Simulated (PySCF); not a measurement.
# RuSBr: sextet, from a linear start

Aim: relax RuSBr as a sextet from a hand-made linear geometry, check by its vibrations whether the end is a minimum, and collect its spectrum and constants.

Computed with PySCF 2.14.0. Level: PBE, basis Ru def2-SVP with ECP28, S def2-SVP, Br def2-SVP, scalar-relativistic core potentials, no spin–orbit coupling, density fitting.

## Step 1: Starting geometry

3 atoms, charge 0, spin multiplicity 6.

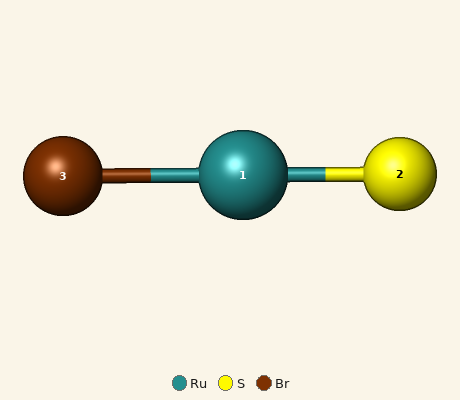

The starting geometry (ruthenium teal, sulfur yellow, bromine brown); atoms are numbered from 1 in the order of the file.

Coordinates in bohr (charge 0 multiplicity 6):
```
Ru    0.0000    0.0000   -1.0844
S     0.0000    0.0000   -5.0151
Br    0.0000    0.0000    3.4320
```

## Step 2: Relaxation: linear start, sextet

One driver script runs all steps and calls PySCF; scf.py shows how it sets up the SCF of each step. The optimiser is the driver's own. Before each start the driver seeks the lowest SCF state from one or more starting densities and follows internal instabilities, so scf.py alone need not reach the same state.

The program finds C∞v symmetry in the start, which this walk keeps.

Contents of scf.py:

```python
from pyscf import gto, scf, dft
mol = gto.M(atom='''
Ru     0.000000    -0.000000    -0.573853
S      0.000000    -0.000000    -2.653853
Br     0.000000     0.000000     1.816147''',
    basis={'Ru': 'def2-SVP', 'S': 'def2-SVP', 'Br': 'def2-SVP'},
    ecp={'Ru': 'def2-SVP'},
    charge=0, spin=5)
mf = dft.UKS(mol, xc='PBE')
mf.grids.atom_grid = (50, 194)
aux = {'Ru': 'def2-universal-JKFIT', 'S': 'def2-universal-JKFIT', 'Br': 'def2-universal-JKFIT'}
mf = mf.density_fit(auxbasis=aux)
mf.kernel()
```

The optimiser's trace:

```csv
step,energy (Eh),change (kJ/mol),largest symmetric gradient (Eh/bohr)
0,-3066.266988,0.00,0.04480
1,-3066.271669,-12.29,0.00508
2,-3066.271807,-12.65,0.00123
3,-3066.271814,-12.67,0.00023
4,-3066.271814,-12.67,0.00013
```

The walk ran for 5.2 s (4 threads, shared host).

Geometry (Å) and forces (eV/Å) at some steps:

```
step 0
Ru   0.000   0.000  -0.574   0.000   0.000   1.329
S    0.000   0.000  -2.654   0.000   0.000  -2.304
Br   0.000   0.000   1.816   0.000   0.000   0.975
step 1
Ru   0.000   0.000  -0.561   0.000   0.000   0.019
S    0.000   0.000  -2.724   0.000   0.000  -0.261
Br   0.000   0.000   1.874   0.000   0.000   0.243
step 2
Ru   0.000   0.000  -0.562   0.000   0.000  -0.030
S    0.000   0.000  -2.736   0.000   0.000  -0.033
Br   0.000   0.000   1.887   0.000   0.000   0.063
step 3
Ru   0.000   0.000  -0.563   0.000   0.000  -0.012
S    0.000   0.000  -2.739   0.000   0.000   0.005
Br   0.000   0.000   1.890   0.000   0.000   0.006
step 4
Ru   0.000   0.000  -0.563   0.000   0.000  -0.006
S    0.000   0.000  -2.739   0.000   0.000   0.004
Br   0.000   0.000   1.891   0.000   0.000   0.003
```

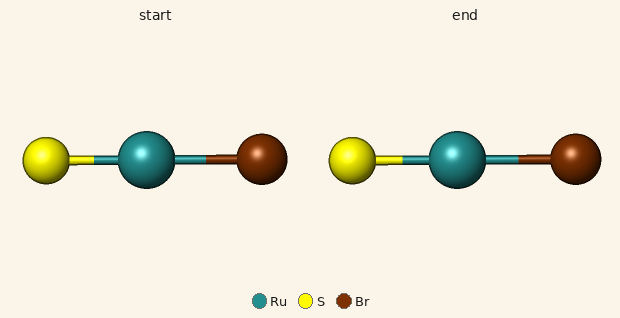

Start and end of the relaxation.

After 4 steps and 12.7 kJ/mol it ends at C∞v: Ru–Br 2.454 Å, Ru–S 2.175 Å; Br–Ru–S 180.0°.

## Step 3: Vibrations and properties at this point

The point is checked on the finer grid, and tightened if its gradient asks for it. The Hessian and the dipole derivatives come from central differences of analytic gradients, with steps of 0.01 bohr.

scf.py, as its differences from that of step 2:

```diff
@@ -3,3 +3,3 @@
-Ru     0.000000    -0.000000    -0.573853
-S      0.000000    -0.000000    -2.653853
-Br     0.000000     0.000000     1.816147''',
+Ru    -0.000000    -0.000000    -0.583440
+S     -0.000000    -0.000000    -2.758051
+Br     0.000000     0.000000     1.870437''',
@@ -10 +10 @@
-mf.grids.atom_grid = (50, 194)
+mf.grids.atom_grid = (75, 302)
```

The driver hands on the density of the step before, so the log starts near convergence.

Log of the central SCF (cycles and frontier levels):

```text
init E= -3066.27190010087
[... the frontier-level lines of each cycle are left out ...]
cycle= 1 E= -3066.27190009897  delta_E= 1.89e-09  |g|= 5.38e-05  |ddm|= 7.23e-05
cycle= 2 E= -3066.27190002383  delta_E= 7.51e-08  |g|= 0.000342  |ddm|= 0.000441
cycle= 3 E= -3066.27190010085  delta_E= -7.7e-08  |g|= 8.85e-06  |ddm|= 0.000374
cycle= 4 E= -3066.27190010093  delta_E= -8e-11  |g|= 4.52e-07  |ddm|= 1.42e-05
Extra cycle  E= -3066.27190010093  delta_E= 5.91e-12  |g|= 8.51e-07  |ddm|= 1.5e-06
converged SCF energy = -3066.27190010093  <S^2> = 8.7560995  2S+1 = 6.0020328
```

The whole step took 15 s.

Geometry: C∞v; Ru–Br 2.454 Å, Ru–S 2.175 Å; Br–Ru–S 180.0°.

Modes, for the most abundant isotopes:

| symmetry | ω (cm⁻¹) | IR (km/mol) | type |
| --- | --- | --- | --- |
| π | 120i | 23.1 | bend |
| σ+ | 247 | 16.2 | stretch |
| σ+ | 460 | 23.1 | stretch |

2 modes are imaginary, the largest at 120i cm⁻¹: a saddle point, not a minimum.

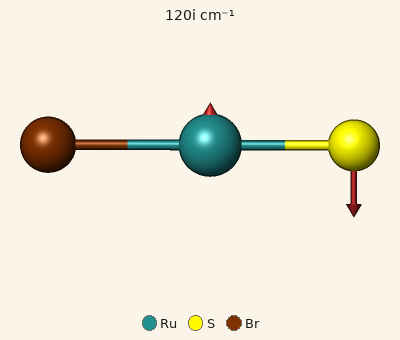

The imaginary mode, as arrows.

Constants and moments:

- Dipole moment: 0.63 D
- Highest occupied level: -6.03 eV
- Lowest empty level: -6.34 eV
- Rotational constants: 0.03043 cm⁻¹
- Zero-point energy (real modes): 4.2 kJ/mol
- Principal polarisabilities: 46.7, 46.7, 141.7 bohr³
- Atomisation energy without zero-point energy: 712 kJ/mol
- Principal traceless quadrupole moments about the centre of mass: -9.39, 4.70, 4.70 D Å
- Spin squared ⟨S²⟩: 8.756

Charges (e) and bond orders:

| atom | Mulliken | Löwdin | polar tensor | spin (Mulliken) | Mayer order to Ru1 |
| --- | --- | --- | --- | --- | --- |
| Ru1 | 0.26 | -0.26 | 0.99 | 3.72 | – |
| S2 | -0.07 | 0.22 | -0.40 | 1.10 | 1.94 |
| Br3 | -0.19 | 0.04 | -0.59 | 0.18 | 1.07 |

Mulliken populations on Ru1 (outside its core potential): s 2.70, p 6.50, d 6.53, f 0.01.

## Step 4: Downhill along the imaginary mode

The atoms are moved a little along the softest imaginary mode and relaxed again.

The program finds Cs symmetry in the start, which this walk keeps. The walk stops when the largest gradient is under 0.0003 Eh/bohr and the energy has settled too.

scf.py, as its differences from that of step 3:

```diff
@@ -3,3 +3,3 @@
-Ru    -0.000000    -0.000000    -0.583440
-S     -0.000000    -0.000000    -2.758051
-Br     0.000000     0.000000     1.870437''',
+Ru    -0.035409    -0.143647    -0.583327
+S      0.059835     0.242734    -2.757939
+Br     0.021482     0.087147     1.870549''',
@@ -10 +10 @@
-mf.grids.atom_grid = (75, 302)
+mf.grids.atom_grid = (50, 194)
```

Steps of the walk:

```csv
step,energy (Eh),change (kJ/mol),largest symmetric gradient (Eh/bohr)
0,-3066.273890,0.00,0.01414
1,-3066.275168,-3.36,0.00480
2,-3066.277294,-8.94,0.00630
3,-3066.278349,-11.71,0.00826
4,-3066.278762,-12.79,0.00251
5,-3066.278855,-13.04,0.00116
6,-3066.278882,-13.11,0.00088
7,-3066.278884,-13.11,0.00050
8,-3066.278884,-13.11,0.00002
```

The walk took 11 s.

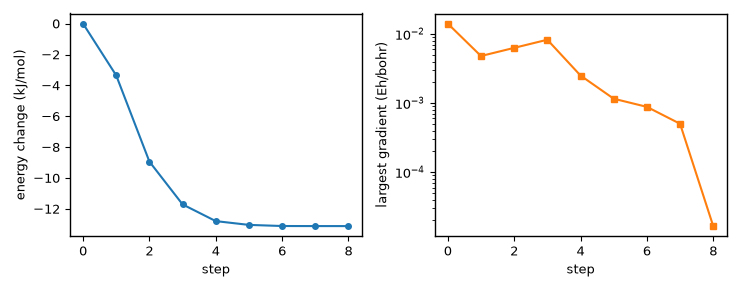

Energy and largest gradient along the walk.

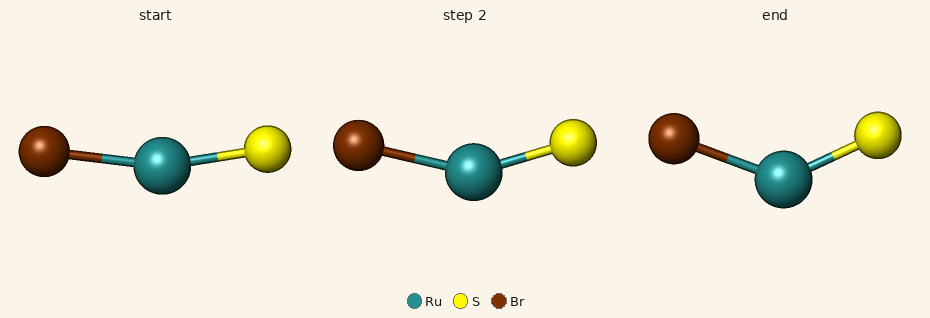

The geometry along the walk, at one scale.

After 8 steps and 13.1 kJ/mol it ends at Cs: Ru–Br 2.427 Å, Ru–S 2.159 Å; Br–Ru–S 134.5°.

## Step 5: Is it a minimum? Harmonic modes

The same treatment as at the point before.

scf.py, as its differences from that of step 4:

```diff
@@ -3,3 +3,3 @@
-Ru    -0.035409    -0.143647    -0.583327
-S      0.059835     0.242734    -2.757939
-Br     0.021482     0.087147     1.870549''',
+Ru    -0.104653    -0.424550    -0.560275
+S      0.125119     0.507575    -2.494563
+Br     0.084575     0.343100     1.734480''',
@@ -10 +10 @@
-mf.grids.atom_grid = (50, 194)
+mf.grids.atom_grid = (75, 302)
```

Log of the central SCF (cycles and frontier levels):

```text
init E= -3066.27896378484
[... the frontier-level lines of each cycle are left out ...]
cycle= 1 E= -3066.27896377585  delta_E= 8.99e-09  |g|= 0.000127  |ddm|= 0.000139
cycle= 2 E= -3066.27896329244  delta_E= 4.83e-07  |g|= 0.000929  |ddm|= 0.001
cycle= 3 E= -3066.27896378467  delta_E= -4.92e-07  |g|= 2.04e-05  |ddm|= 0.000878
cycle= 4 E= -3066.27896378502  delta_E= -3.5e-10  |g|= 1.78e-06  |ddm|= 3.35e-05
cycle= 5 E= -3066.27896378502  delta_E= 4.55e-12  |g|= 1.06e-07  |ddm|= 2.12e-06
Extra cycle  E= -3066.27896378502  delta_E= -2.73e-12  |g|= 3.5e-07  |ddm|= 5.99e-07
converged SCF energy = -3066.27896378502  <S^2> = 8.7561381  2S+1 = 6.0020457
```

The whole step took 20 s.

Geometry: Cs; Ru–Br 2.427 Å, Ru–S 2.159 Å; Br–Ru–S 134.6°.

Modes, for the most abundant isotopes:

| symmetry | ω (cm⁻¹) | IR (km/mol) | type |
| --- | --- | --- | --- |
| a' | 74 | 1.4 | bend |
| a' | 252 | 14.8 | stretch |
| a' | 460 | 10.3 | stretch |

No imaginary mode, so this is a minimum.

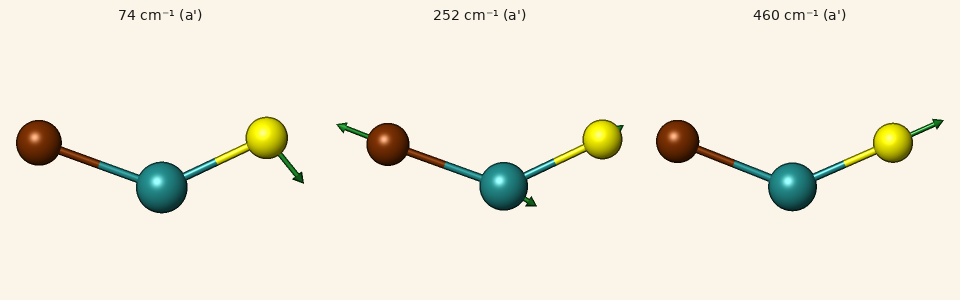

How the atoms move in 3 of the modes.

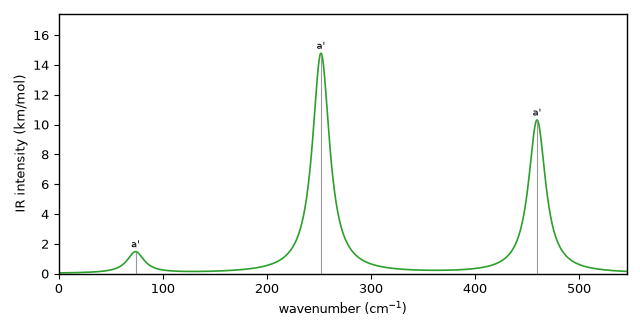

The harmonic infrared spectrum (widths in cm⁻¹). Lines are broadened to a width of 20 cm⁻¹ (Lorentzian).

Properties at this point:

* Dipole moment: 1.78 D
* Highest occupied level: -5.49 eV
* Lowest empty level: -5.62 eV
* Rotational constants: 0.4714, 0.03582, 0.03329 cm⁻¹
* Zero-point energy: 4.7 kJ/mol
* Principal polarisabilities: 43.0, 54.1, 124.0 bohr³
* Atomisation energy without zero-point energy: 730 kJ/mol
* Principal traceless quadrupole moments about the centre of mass: -6.92, 3.41, 3.51 D Å
* Entropy at 298.15 K and 1 bar (electronic part: spin only): 332.8 J/(mol K)
* Heat capacity Cp at 298.15 K: 54.5 J/(mol K)
* Enthalpy at 298.15 K above 0 K: 13.92 kJ/mol
* Rotational symmetry number: 1
* Spin squared ⟨S²⟩: 8.756

Populations by atom (charges in e):

| atom | Mulliken | Löwdin | polar tensor | spin (Mulliken) | Mayer order to Ru1 |
| --- | --- | --- | --- | --- | --- |
| Ru1 | 0.26 | -0.36 | 0.65 | 3.52 | – |
| S2 | -0.10 | 0.23 | -0.24 | 1.13 | 2.08 |
| Br3 | -0.17 | 0.13 | -0.41 | 0.35 | 1.26 |

Outer orbital energies (eV). α occupied: -8.75, -8.74, -7.84, -7.42, -7.35, -6.47, -5.96, -5.49; empty: -2.29, -0.97, 0.30, 0.86. β occupied: -18.90, -16.36, -9.15, -8.23, -7.86, -7.36, -7.10, -6.88; empty: -5.62, -5.61, -4.81, -4.44.

Mulliken populations on Ru1 (outside its core potential): s 2.61, p 6.46, d 6.66, f 0.00.

## Step 6: The points found, side by side

| spin | group | bonds | imaginary modes (cm⁻¹) | ΔE (kJ/mol) | with zero-point energy |
| --- | --- | --- | --- | --- | --- |
| sextet | Cs | Ru–Br 2.427 Å, Ru–S 2.159 Å | none | 0.0 | 0.0 |
| sextet | C∞v | Ru–Br 2.454 Å, Ru–S 2.175 Å | 120i, 120i | 18.5 | – |

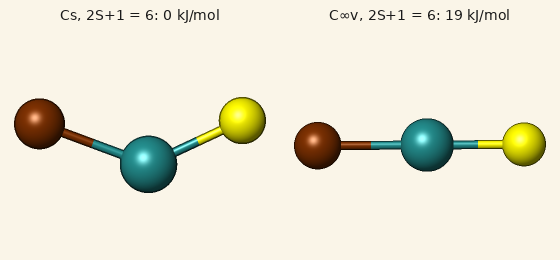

The points, lowest first (ruthenium teal, sulfur yellow, bromine brown).

## Step 7: Results

```
                                          quantity                                        value
                                           minimum                                   sextet, Cs
                                          geometry  Ru–Br 2.427 Å, Ru–S 2.159 Å; Br–Ru–S 134.6°
                                wavenumbers (cm⁻¹)                  74 (a'), 252 (a'), 460 (a')
                                     dipole moment                                       1.78 D
highest occupied, lowest empty level (either spin)                              -5.49, -5.62 eV
                        polar-tensor charge of Ru1                                      +0.65 e
                                 zero-point energy                                   4.7 kJ/mol
                               entropy at 298.15 K                              332.8 J/(mol K)
         atomisation energy (no zero-point energy)                                   730 kJ/mol
                                              ⟨S²⟩                                        8.756
```

The linear start (C∞v) ends in a minimum of Cs symmetry, after a first stop at a second-order saddle point 18.5 kJ/mol higher, from which it was pushed off along an imaginary mode. An empty level of one spin lies below a filled level of the other, which hints that a lower spin is more stable. In the infrared the band at 252 cm⁻¹ (a', stretch) leads. Most of the spin sits on Ru1 (Mulliken spin 3.52, against 5 for the whole molecule). Other starts or spin states, not run here, may lie lower. Modes under about 90 cm⁻¹ are uncertain by tens of cm⁻¹. One determinant may miss the lowest occupation of an open d or f shell.

The search up to here ran for 62 s (4 threads, shared host).
